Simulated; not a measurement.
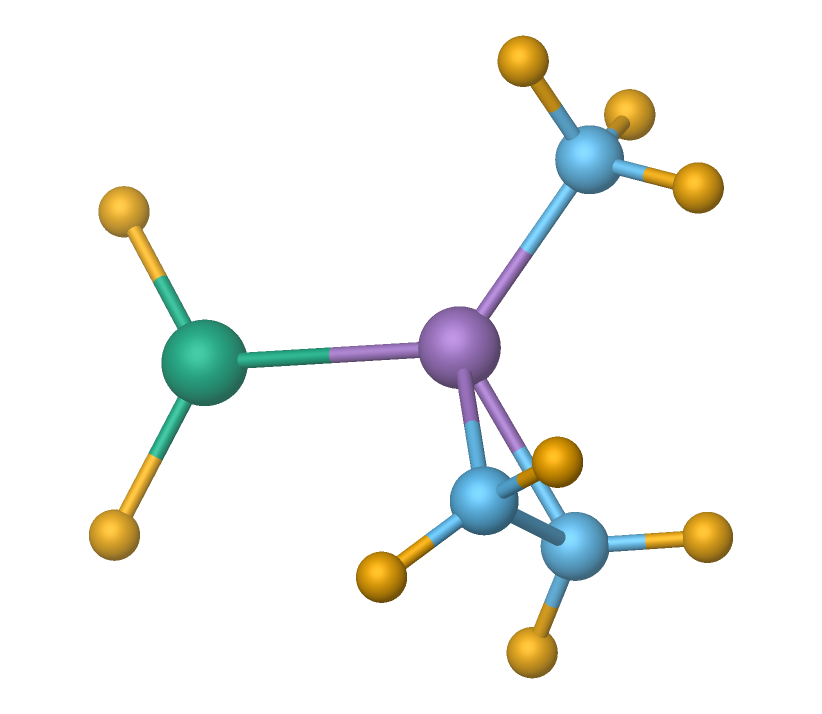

Colours: carbon blue, silicon purple, aluminium teal, hydrogen orange.

**Give the formula.**

C₃H₉AlSi, 14 atoms: 3 carbon, 9 hydrogen, 1 aluminium and 1 silicon.

**Count the bonded pairs by element.**

7 C–H, 3 C–Si, 2 Al–H, 1 Al–Si, 1 C–C.

**Write the SMILES.**

C[Si]1([AlH2])CC1

**How many atoms are distinct by symmetry?**

10: 1 C, 1 Si, 1 Al, 2 C, 2 H, 1 H, 1 H, 1 H, 2 H, 2 H.

**Give the symmetry (Schoenflies symbol).**

Cs.

More results for the same structure follow; atom numbers are the same in all pictures, views and colours differ. The computed structure is the end point of a PBE0-D4/def2-TZVP optimisation.

## Geometry

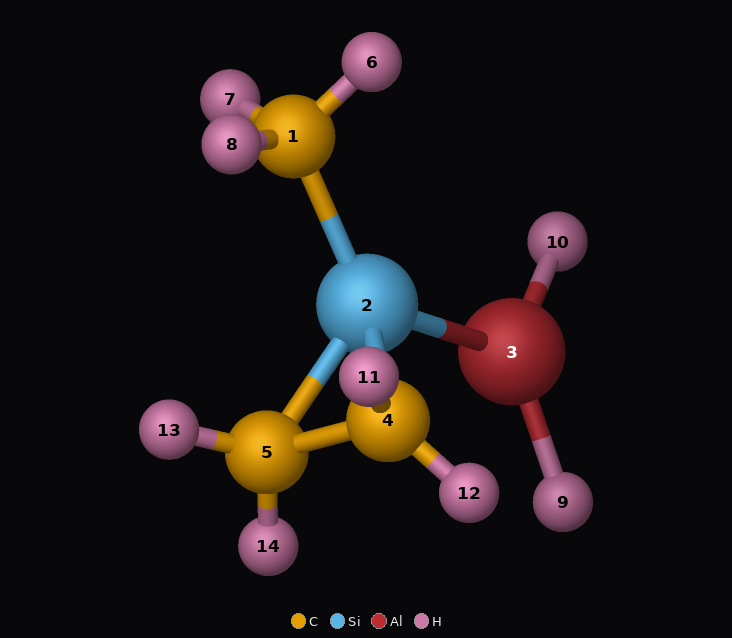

Numbered structure.

Give the bond lengths.

| bond | length (Å) |
| --- | --- |
| C1–Si2 | 1.877 |
| C1–H6 | 1.092 |
| C1–H7 | 1.092 |
| C1–H8 | 1.093 |
| Si2–Al3 | 2.404 |
| Si2–C4 | 1.885 |
| Si2–C5 | 1.885 |
| Al3–H9 | 1.590 |
| Al3–H10 | 1.590 |
| C4–C5 | 1.512 |
| C4–H11 | 1.086 |
| C4–H12 | 1.084 |
| C5–H13 | 1.086 |
| C5–H14 | 1.084 |

## Electronic properties

Method: RKS BLYP-D4/def2-TZVPP.

Computed properties:

- HOMO energy (Kohn–Sham orbital): −5.33 eV
- LUMO energy (Kohn–Sham orbital): −2.48 eV
- HOMO–LUMO gap: 2.85 eV
- dispersion correction: −63.8 kJ/mol

## Vibrations

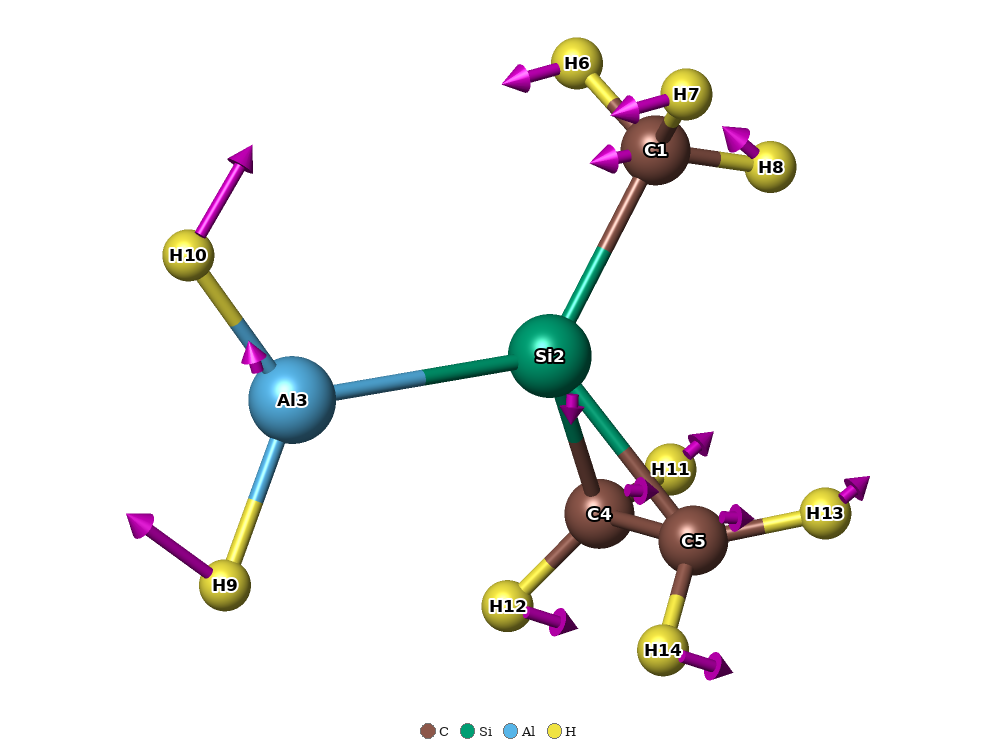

The arrows show one normal mode. Harmonic vibrations computed with RKS PBE0-D4/def2-TZVP at a stationary point of the same level.

**Estimate its harmonic wavenumber.**

100 cm⁻¹; it is mode 2 of 36 counted from the lowest.

## Charges

The questions are on Mulliken charges. Method: RKS PBE-D4/def2-TZVPP.

**Which atom carries the highest charge (most positive or least negative)?**

Al3 (0.28 e).

**And the lowest?**

C1 (−0.37 e).

Give the Mulliken charges atom by atom.

```tsv
atom	value (e)
C1	−0.37
Si2	0.06
Al3	0.28
C4	−0.20
C5	−0.20
H6	0.11
H7	0.11
H8	0.10
H9	−0.12
H10	−0.11
H11	0.08
H12	0.09
H13	0.08
H14	0.09
```

Mulliken values depend strongly on the basis set and can even reverse the polarity of a bond.

Wall time of the runs with 14 atoms in the input: BLYP-D4/def2-TZVPP single point, 1.6 s; PBE-D4/def2-TZVPP single point, 3.8 s; PBE0-D4/def2-TZVP relaxation, 48 s; PBE0-D4/def2-TZVP vibrational analysis, 2.4 min. They ran on 4 threads of Arm Neoverse V1 (where recorded). The times give a sense of scale, and aren't a controlled comparison. Some hosts were shared, so the times are rough. The program was a development build.
